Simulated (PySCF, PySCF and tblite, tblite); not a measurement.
# C8H17NO: conformers and averaged spectra

Which conformers does C8H17NO (`CCN(C=O)CC(C)(C)C`) populate, and what do their averaged NMR parameters look like?

Computed with tblite 0.8.0 (tight binding) and PySCF 2.14.0 (DFT, with response routines of our own); each step states its level. Atoms count from 0 throughout.

### 1 The starting structure

27 atoms, charge 0, multiplicity 1; geometry from: MMFF94s geometry.

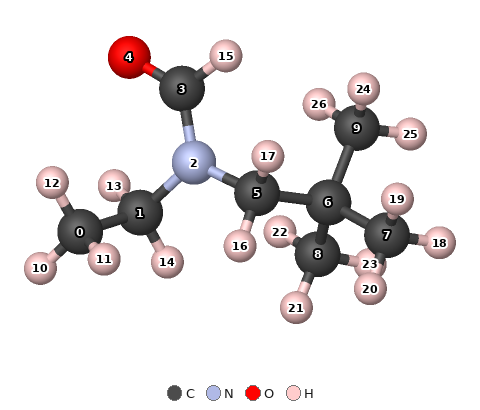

The starting geometry (carbon dark grey, nitrogen light blue, oxygen red, hydrogen pink), atoms numbered.

### 2 GFN2-xTB relaxation, conformer 1

What the job is given:

```
{"job": {"xc": "GFN2-xTB", "basis": "xTB", "kind": "relax"}, "charge": 0, "multiplicity": 1}
C      3.210800    -0.002900    -0.608400
C      1.822500    -0.514400    -1.010600
N      0.977900    -0.718300     0.166700
C      1.023500    -1.908900     0.837400
O      1.710700    -2.884400     0.550400
C      0.177200     0.405700     0.670500
C     -1.290100     0.473900     0.177400
C     -1.940300     1.718000     0.821100
C     -1.369900     0.605500    -1.345800
C     -2.091100    -0.772300     0.619800
H      3.824400     0.128900    -1.497800
H      3.124900     0.962000    -0.094600
H      3.703800    -0.695800     0.077900
H      1.947300    -1.475900    -1.526200
H      1.344100     0.187500    -1.690600
H      0.361000    -1.936200     1.740600
H      0.710700     1.337500     0.422400
H      0.183800     0.331500     1.769000
H     -2.993700     1.816800     0.513500
H     -1.923000     1.656000     1.917200
H     -1.427300     2.636900     0.526700
H     -0.796500     1.471900    -1.697900
H     -0.993500    -0.278800    -1.840900
H     -2.417900     0.745900    -1.674100
H     -2.028900    -0.914400     1.702800
H     -3.155700    -0.674000     0.356400
H     -1.714500    -1.675200     0.129400
```

The run is started by

```console
$ OMP_NUM_THREADS=1 python ens_run.py task.json out
```

The driver reads the study from task.json and runs its stages one after another.

The log of the run:

```text
step      E/eV     max force
  0    -892.80977    1.562
  1    -892.85393    1.384
  2    -892.87647    0.405
  3    -892.88855    0.265
  4    -892.90334    0.227
  5    -892.90853    0.156
  6    -892.91278    0.145
  7    -892.91519    0.105
  8    -892.91661    0.090
  9    -892.91749    0.064
 10    -892.91844    0.060
 11    -892.91941    0.067
 12    -892.92025    0.062
 13    -892.92093    0.063
 14    -892.92163    0.055
 15    -892.92238    0.073
 16    -892.92301    0.058
 17    -892.92343    0.040
 18    -892.92343    0.040
 19    -892.92360    0.034
 20    -892.92409    0.041
 21    -892.92420    0.031
 22    -892.92449    0.041
 23    -892.92467    0.061
 24    -892.92488    0.045
 25    -892.92509    0.029
 26    -892.92527    0.034
 27    -892.92546    0.031
 28    -892.92566    0.041
 29    -892.92589    0.037
 30    -892.92611    0.030
 31    -892.92630    0.034
 32    -892.92644    0.034
 33    -892.92657    0.027
 34    -892.92670    0.028
 35    -892.92684    0.028
 36    -892.92696    0.028
 37    -892.92706    0.028
 38    -892.92713    0.021
 39    -892.92718    0.014
 40    -892.92723    0.016
 41    -892.92727    0.015
 42    -892.92731    0.014
 43    -892.92735    0.012
 44    -892.92737    0.011
 45    -892.92739    0.011
 46    -892.92741    0.011
 47    -892.92743    0.011
 48    -892.92745    0.010
 49    -892.92748    0.013
 50    -892.92750    0.011
 51    -892.92752    0.011
 52    -892.92754    0.011
 53    -892.92756    0.010
 54    -892.92758    0.009
 55    -892.92759    0.008
 56    -892.92760    0.005
 57    -892.92761    0.005
 58    -892.92761    0.005
 59    -892.92762    0.006
 60    -892.92762    0.007
 61    -892.92763    0.005
 62    -892.92763    0.005
 63    -892.92764    0.006
 64    -892.92765    0.007
 65    -892.92765    0.006
 66    -892.92766    0.004
 67    -892.92766    0.005
 68    -892.92767    0.007
 69    -892.92767    0.006
 70    -892.92768    0.005
 71    -892.92769    0.005
 72    -892.92769    0.008
 73    -892.92770    0.012
 74    -892.92772    0.011
 75    -892.92773    0.008
 76    -892.92774    0.009
 77    -892.92776    0.011
 78    -892.92778    0.015
 79    -892.92780    0.012
 80    -892.92781    0.009
 81    -892.92782    0.009
 82    -892.92783    0.009
 83    -892.92785    0.012
 84    -892.92786    0.010
 85    -892.92787    0.007
 86    -892.92787    0.010
 87    -892.92788    0.006
 88    -892.92788    0.008
 89    -892.92789    0.006
 90    -892.92790    0.007
 91    -892.92791    0.008
 92    -892.92792    0.008
 93    -892.92793    0.007
 94    -892.92794    0.006
 95    -892.92795    0.005
 96    -892.92796    0.006
 97    -892.92796    0.006
 98    -892.92797    0.004
```

Relaxing gained 0.118 eV and moved the atoms by 0.07 Å on average (rms).

### 3 GFN2-xTB relaxation, conformer 2

What the job is given:

```
{"job": {"xc": "GFN2-xTB", "basis": "xTB", "kind": "relax"}, "charge": 0, "multiplicity": 1}
C      3.203800    -0.282500    -0.578200
C      1.950300    -0.858700     0.073000
N      1.060400     0.176600     0.556000
C      1.237200     0.753700     1.792900
O      0.617800     1.693400     2.271300
C      0.053700     0.739100    -0.368300
C     -1.357300     0.105300    -0.301500
C     -1.991500     0.290500     1.092500
C     -2.240600     0.811600    -1.337200
C     -1.330800    -1.397400    -0.632500
H      2.927300     0.325800    -1.450500
H      3.744300     0.356400     0.120600
H      3.856900    -1.080000    -0.899100
H      2.267700    -1.472600     0.937800
H      1.425300    -1.508300    -0.615500
H      2.029100     0.246200     2.392600
H      0.461500     0.662000    -1.380200
H     -0.028100     1.808200    -0.154600
H     -2.029200     1.346100     1.379600
H     -3.023100    -0.086300     1.105000
H     -1.452300    -0.254600     1.866300
H     -3.264800     0.412000    -1.336900
H     -2.309900     1.896100    -1.116900
H     -1.847800     0.689600    -2.350900
H     -2.339100    -1.805900    -0.684200
H     -0.859400    -1.574200    -1.601400
H     -0.781500    -1.965600     0.122000
```

The log of the run:

```text
step      E/eV     max force
  0    -892.79422    1.424
  1    -892.85090    0.965
  2    -892.86452    0.523
  3    -892.87760    0.262
  4    -892.89284    0.283
  5    -892.89937    0.223
  6    -892.90359    0.160
  7    -892.90543    0.108
  8    -892.90682    0.098
  9    -892.90768    0.072
 10    -892.90848    0.053
 11    -892.90928    0.062
 12    -892.91011    0.075
 13    -892.91086    0.069
 14    -892.91158    0.055
 15    -892.91238    0.058
 16    -892.91317    0.060
 17    -892.91374    0.053
 18    -892.91405    0.038
 19    -892.91405    0.038
 20    -892.91417    0.034
 21    -892.91450    0.055
 22    -892.91456    0.055
 23    -892.91466    0.040
 24    -892.91482    0.018
 25    -892.91487    0.021
 26    -892.91498    0.023
 27    -892.91505    0.026
 28    -892.91514    0.026
 29    -892.91522    0.023
 30    -892.91531    0.022
 31    -892.91540    0.017
 32    -892.91547    0.016
 33    -892.91551    0.015
 34    -892.91554    0.015
 35    -892.91557    0.012
 36    -892.91560    0.013
 37    -892.91563    0.013
 38    -892.91565    0.010
 39    -892.91567    0.009
 40    -892.91569    0.013
 41    -892.91572    0.015
 42    -892.91574    0.012
 43    -892.91577    0.013
 44    -892.91579    0.012
 45    -892.91582    0.015
 46    -892.91584    0.012
 47    -892.91586    0.008
 48    -892.91587    0.008
 49    -892.91589    0.011
 50    -892.91591    0.014
 51    -892.91593    0.013
 52    -892.91596    0.012
 53    -892.91600    0.019
 54    -892.91606    0.024
 55    -892.91613    0.022
 56    -892.91619    0.020
 57    -892.91624    0.017
 58    -892.91628    0.016
 59    -892.91632    0.019
 60    -892.91637    0.018
 61    -892.91642    0.016
 62    -892.91646    0.015
 63    -892.91649    0.020
 64    -892.91653    0.020
 65    -892.91658    0.016
 66    -892.91662    0.011
 67    -892.91665    0.014
 68    -892.91668    0.015
 69    -892.91670    0.010
 70    -892.91672    0.007
 71    -892.91673    0.008
 72    -892.91675    0.011
 73    -892.91677    0.012
 74    -892.91680    0.016
 75    -892.91685    0.017
 76    -892.91690    0.014
 77    -892.91695    0.016
 78    -892.91700    0.018
 79    -892.91705    0.020
 80    -892.91710    0.013
 81    -892.91714    0.011
 82    -892.91716    0.009
 83    -892.91719    0.013
 84    -892.91722    0.012
 85    -892.91725    0.011
 86    -892.91726    0.008
 87    -892.91728    0.010
 88    -892.91730    0.013
 89    -892.91732    0.015
 90    -892.91734    0.012
 91    -892.91736    0.008
 92    -892.91738    0.010
 93    -892.91740    0.010
 94    -892.91741    0.009
 95    -892.91742    0.007
 96    -892.91743    0.007
 97    -892.91745    0.008
 98    -892.91746    0.009
 99    -892.91747    0.007
100    -892.91747    0.006
101    -892.91748    0.006
102    -892.91749    0.007
103    -892.91749    0.006
104    -892.91750    0.006
105    -892.91750    0.006
106    -892.91751    0.008
107    -892.91752    0.009
108    -892.91753    0.007
109    -892.91754    0.006
110    -892.91754    0.005
111    -892.91755    0.007
112    -892.91755    0.006
113    -892.91755    0.003
```

Relaxing gained 0.123 eV and moved the atoms by 0.10 Å on average (rms).

### 4 GFN2-xTB relaxation, conformer 3

What the job is given:

```
{"job": {"xc": "GFN2-xTB", "basis": "xTB", "kind": "relax"}, "charge": 0, "multiplicity": 1}
C      2.494000     1.318800     0.414300
C      2.011500     0.412200    -0.718600
N      1.196000    -0.701800    -0.240000
C      1.724000    -1.669900     0.567100
O      1.150800    -2.686500     0.977100
C     -0.165500    -0.878800    -0.791500
C     -1.296500    -0.080900    -0.093100
C     -2.637800    -0.625700    -0.604500
C     -1.253600    -0.264700     1.437900
C     -1.240300     1.411500    -0.428600
H      1.642300     1.703300     0.998900
H      3.149400     0.793800     1.107300
H      3.030500     2.174700     0.013200
H      2.895800    -0.024800    -1.210900
H      1.460500     0.997900    -1.451700
H      2.763600    -1.463300     0.879000
H     -0.400400    -1.944400    -0.730900
H     -0.125900    -0.644700    -1.859500
H     -3.490500    -0.093100    -0.155500
H     -2.715000    -0.521800    -1.690700
H     -2.764000    -1.686800    -0.363900
H     -0.348200     0.166100     1.871700
H     -2.102600     0.248000     1.925900
H     -1.309900    -1.327700     1.712300
H     -2.108300     1.948100    -0.033300
H     -0.362500     1.893100    -0.003300
H     -1.217200     1.573800    -1.516600
```

The log of the run:

```text
step      E/eV     max force
  0    -892.72556    2.160
  1    -892.77863    2.093
  2    -892.81164    0.425
  3    -892.82562    0.363
  4    -892.84779    0.357
  5    -892.85395    0.203
  6    -892.85941    0.183
  7    -892.86184    0.114
  8    -892.86351    0.092
  9    -892.86430    0.074
 10    -892.86508    0.058
 11    -892.86583    0.063
 12    -892.86651    0.054
 13    -892.86707    0.055
 14    -892.86762    0.062
 15    -892.86819    0.053
 16    -892.86864    0.046
 17    -892.86891    0.040
 18    -892.86910    0.038
 19    -892.86910    0.038
 20    -892.86919    0.033
 21    -892.86935    0.044
 22    -892.86941    0.023
 23    -892.86948    0.037
 24    -892.86957    0.026
 25    -892.86963    0.017
 26    -892.86967    0.012
 27    -892.86971    0.018
 28    -892.86976    0.018
 29    -892.86982    0.019
 30    -892.86988    0.021
 31    -892.86996    0.023
 32    -892.87005    0.026
 33    -892.87014    0.022
 34    -892.87023    0.020
 35    -892.87030    0.020
 36    -892.87036    0.022
 37    -892.87044    0.025
 38    -892.87051    0.020
 39    -892.87056    0.013
 40    -892.87059    0.012
 41    -892.87062    0.015
 42    -892.87067    0.020
 43    -892.87074    0.021
 44    -892.87082    0.019
 45    -892.87092    0.023
 46    -892.87106    0.027
 47    -892.87125    0.038
 48    -892.87145    0.040
 49    -892.87159    0.026
 50    -892.87166    0.016
 51    -892.87170    0.014
 52    -892.87175    0.015
 53    -892.87180    0.018
 54    -892.87186    0.018
 55    -892.87191    0.018
 56    -892.87197    0.023
 57    -892.87204    0.024
 58    -892.87213    0.021
 59    -892.87223    0.023
 60    -892.87232    0.020
 61    -892.87240    0.017
 62    -892.87247    0.017
 63    -892.87255    0.018
 64    -892.87261    0.018
 65    -892.87268    0.019
 66    -892.87273    0.016
 67    -892.87278    0.018
 68    -892.87283    0.015
 69    -892.87287    0.018
 70    -892.87292    0.018
 71    -892.87296    0.015
 72    -892.87300    0.017
 73    -892.87304    0.016
 74    -892.87308    0.016
 75    -892.87312    0.014
 76    -892.87315    0.012
 77    -892.87319    0.011
 78    -892.87322    0.014
 79    -892.87326    0.015
 80    -892.87331    0.016
 81    -892.87334    0.014
 82    -892.87336    0.011
 83    -892.87338    0.009
 84    -892.87339    0.008
 85    -892.87340    0.009
 86    -892.87341    0.013
 87    -892.87342    0.008
 88    -892.87343    0.007
 89    -892.87344    0.007
 90    -892.87346    0.009
 91    -892.87348    0.009
 92    -892.87349    0.009
 93    -892.87351    0.008
 94    -892.87353    0.011
 95    -892.87356    0.011
 96    -892.87358    0.009
 97    -892.87359    0.009
 98    -892.87360    0.008
 99    -892.87362    0.010
100    -892.87363    0.010
101    -892.87365    0.007
102    -892.87366    0.006
103    -892.87366    0.006
104    -892.87367    0.007
105    -892.87368    0.005
106    -892.87369    0.005
107    -892.87369    0.005
108    -892.87370    0.006
109    -892.87370    0.006
110    -892.87371    0.005
111    -892.87371    0.004
112    -892.87372    0.004
```

Relaxing gained 0.148 eV and moved the atoms by 0.11 Å on average (rms).

### 5 GFN2-xTB relaxation, conformer 4

What the job is given:

```
{"job": {"xc": "GFN2-xTB", "basis": "xTB", "kind": "relax"}, "charge": 0, "multiplicity": 1}
C      2.636600     0.502200     0.941900
C      2.139200    -0.244900    -0.298200
N      0.991000     0.360800    -0.921100
C      1.121600     1.600200    -1.558100
O      2.148700     2.252800    -1.607700
C     -0.255800    -0.406800    -1.090700
C     -1.239100    -0.378800     0.104400
C     -1.483200     1.054700     0.612100
C     -2.577300    -0.973100    -0.374800
C     -0.744600    -1.254300     1.275800
H      3.437500    -0.048300     1.424500
H      3.005900     1.493900     0.685300
H      1.820700     0.645900     1.682400
H      1.906700    -1.282700    -0.018300
H      2.948300    -0.277000    -1.027200
H      0.180100     1.953000    -1.989200
H      0.025100    -1.433600    -1.342400
H     -0.768500    -0.012500    -1.971300
H     -2.251900     1.068400     1.401600
H     -0.576200     1.497800     1.032700
H     -1.843400     1.702700    -0.200100
H     -3.321900    -0.993000     0.434800
H     -3.000500    -0.364600    -1.178100
H     -2.461300    -2.001500    -0.744300
H     -1.495000    -1.320000     2.065600
H     -0.526600    -2.273200     0.941500
H      0.163900    -0.841700     1.731300
```

The log of the run:

```text
step      E/eV     max force
  0    -892.70599    2.036
  1    -892.79617    0.744
  2    -892.80977    0.625
  3    -892.82530    0.313
  4    -892.83712    0.225
  5    -892.84569    0.157
  6    -892.84917    0.130
  7    -892.85199    0.106
  8    -892.85334    0.081
  9    -892.85424    0.072
 10    -892.85513    0.056
 11    -892.85609    0.066
 12    -892.85684    0.048
 13    -892.85737    0.056
 14    -892.85786    0.058
 15    -892.85847    0.063
 16    -892.85906    0.051
 17    -892.85944    0.038
 18    -892.85944    0.038
 19    -892.85958    0.035
 20    -892.85991    0.042
 21    -892.86002    0.046
 22    -892.86019    0.031
 23    -892.86038    0.029
 24    -892.86055    0.027
 25    -892.86072    0.032
 26    -892.86087    0.030
 27    -892.86105    0.027
 28    -892.86128    0.040
 29    -892.86156    0.040
 30    -892.86183    0.037
 31    -892.86207    0.040
 32    -892.86231    0.036
 33    -892.86256    0.036
 34    -892.86278    0.037
 35    -892.86295    0.032
 36    -892.86307    0.026
 37    -892.86318    0.019
 38    -892.86325    0.018
 39    -892.86330    0.012
 40    -892.86333    0.012
 41    -892.86336    0.011
 42    -892.86339    0.012
 43    -892.86344    0.014
 44    -892.86349    0.016
 45    -892.86354    0.018
 46    -892.86359    0.017
 47    -892.86363    0.012
 48    -892.86365    0.012
 49    -892.86368    0.010
 50    -892.86370    0.011
 51    -892.86371    0.012
 52    -892.86373    0.012
 53    -892.86376    0.011
 54    -892.86379    0.012
 55    -892.86382    0.014
 56    -892.86385    0.010
 57    -892.86387    0.009
 58    -892.86388    0.007
 59    -892.86390    0.009
 60    -892.86392    0.010
 61    -892.86394    0.008
 62    -892.86395    0.008
 63    -892.86396    0.006
 64    -892.86398    0.008
 65    -892.86399    0.007
 66    -892.86400    0.008
 67    -892.86401    0.006
 68    -892.86402    0.007
 69    -892.86403    0.006
 70    -892.86404    0.007
 71    -892.86405    0.006
 72    -892.86405    0.007
 73    -892.86406    0.006
 74    -892.86407    0.008
 75    -892.86408    0.009
 76    -892.86409    0.005
 77    -892.86409    0.005
 78    -892.86410    0.004
```

Relaxing gained 0.158 eV and moved the atoms by 0.06 Å on average (rms).

### 6 Shieldings, conformer 1: CAM-B3LYP/6-31G*

What the job is given:

```
{"job": {"xc": "CAM-B3LYP", "basis": "6-31G*", "kind": "nmr", "pop": true}, "charge": 0, "multiplicity": 1}
C      3.183797     0.020856    -0.568540
C      1.813976    -0.500817    -0.996774
N      0.942388    -0.708685     0.146229
C      0.976671    -1.901408     0.764712
O      1.586112    -2.873228     0.381016
C      0.181955     0.400870     0.671078
C     -1.288401     0.471102     0.189720
C     -1.916959     1.720816     0.812681
C     -1.360919     0.574974    -1.334289
C     -2.059427    -0.767889     0.645505
H      3.818740     0.154442    -1.440173
H      3.094142     0.975487    -0.053710
H      3.656890    -0.693135     0.100512
H      1.933612    -1.469723    -1.487467
H      1.342295     0.197819    -1.688512
H      0.368491    -1.915910     1.687862
H      0.689666     1.326082     0.387504
H      0.180317     0.339980     1.764232
H     -2.961993     1.799815     0.523499
H     -1.866002     1.679046     1.898429
H     -1.401937     2.619324     0.479463
H     -0.799346     1.435497    -1.692585
H     -0.968687    -0.325143    -1.800604
H     -2.395465     0.693669    -1.648661
H     -2.045298    -0.855716     1.729795
H     -3.096143    -0.701802     0.323551
H     -1.628370    -1.669899     0.217691
```

The log of the run:

```text
coarse grid: 21376 points
cycle   1  E = -444.7210783768  dE =  1.548e+00  |g| = 9.091e-01  |ddm| = 4.494e+00
cycle   2  E = -444.4371858735  dE =  2.839e-01  |g| = 1.550e+00  |ddm| = 2.305e+00
cycle   3  E = -444.8970258374  dE = -4.598e-01  |g| = 1.445e-01  |ddm| = 1.585e+00
cycle   4  E = -444.9012608036  dE = -4.235e-03  |g| = 6.545e-02  |ddm| = 1.888e-01
cycle   5  E = -444.9021781786  dE = -9.174e-04  |g| = 1.433e-02  |ddm| = 6.324e-02
cycle   6  E = -444.9022236167  dE = -4.544e-05  |g| = 4.850e-03  |ddm| = 1.491e-02
cycle   7  E = -444.9022295649  dE = -5.948e-06  |g| = 1.236e-03  |ddm| = 7.020e-03
final grid: 203192 points
cycle   8  E = -444.8264851555  dE = -4.990e-05  |g| = 6.592e-03  |ddm| = 2.871e-02
cycle   9  E = -444.8264863385  dE = -1.183e-06  |g| = 6.681e-03  |ddm| = 1.339e-02
cycle  10  E = -444.8264967238  dE = -1.039e-05  |g| = 1.428e-03  |ddm| = 6.809e-03
cycle  11  E = -444.8264971061  dE = -3.823e-07  |g| = 3.382e-04  |ddm| = 1.355e-03
cycle  12  E = -444.8264971288  dE = -2.268e-08  |g| = 9.644e-05  |ddm| = 4.052e-04
cycle  13  E = -444.8264971311  dE = -2.273e-09  |g| = 2.553e-05  |ddm| = 1.145e-04
cycle  14  E = -444.8264971313  dE = -1.746e-10  |g| = 9.039e-06  |ddm| = 4.188e-05
converged SCF energy = -444.8264971313

GIAO shielding tensors (ppm)
atom      isotropic    diamagn.    paramagn.     s11        s22        s33       span
  0 C      180.960     246.859     -65.899    161.882    185.349    195.647     33.765
  1 C      155.586     245.012     -89.427    131.057    156.128    179.572     48.516
  2 N      147.948     323.941    -175.993     42.232    185.817    215.797    173.566
  3 C       41.948     253.474    -211.526    -41.167     69.269     97.743    138.910
  4 O      -37.840     395.304    -433.143   -327.147   -141.243    354.872    682.019
  5 C      138.865     247.523    -108.658    120.331    133.654    162.611     42.280
  6 C      162.118     235.170     -73.052    156.448    158.470    171.436     14.988
  7 C      166.271     248.480     -82.210    152.315    152.966    193.531     41.215
  8 C      167.928     250.145     -82.217    153.514    160.983    189.289     35.775
  9 C      168.359     249.700     -81.342    153.057    162.394    189.626     36.569
 10 H       31.737      28.905       2.831     27.589     28.573     39.048     11.459
 11 H       31.387      30.566       0.821     26.530     31.754     35.877      9.347
 12 H       31.223      29.511       1.712     26.701     30.339     36.630      9.929
 13 H       27.960      31.890      -3.930     24.260     27.421     32.199      7.939
 14 H       29.804      33.118      -3.314     23.175     32.142     34.094     10.919
 15 H       24.293      31.235      -6.942     20.411     25.219     27.248      6.836
 16 H       29.478      34.100      -4.622     23.879     31.446     33.109      9.230
 17 H       29.358      33.617      -4.260     24.942     29.964     33.167      8.224
 18 H       31.399      30.890       0.509     27.801     28.969     37.425      9.623
 19 H       31.524      31.131       0.393     27.929     29.165     37.477      9.548
 20 H       31.510      31.238       0.272     27.687     29.605     37.237      9.550
 21 H       31.601      32.876      -1.275     27.973     29.806     37.023      9.051
 22 H       31.146      33.239      -2.092     27.102     30.913     35.424      8.322
 23 H       31.489      32.206      -0.716     27.642     29.518     37.309      9.667
 24 H       31.702      32.218      -0.516     28.507     28.866     37.734      9.227
 25 H       31.504      31.709      -0.205     27.771     29.416     37.327      9.555
 26 H       31.080      32.571      -1.491     26.852     30.847     35.541      8.688
```

Run time: 98 s. Hardware: 1 thread of AMD EPYC, shared host; peak memory 0.93 GiB.

In short: HOMO -7.95 eV, LUMO 2.40 eV; dipole 3.87 D.

[end of part 1 of 2]
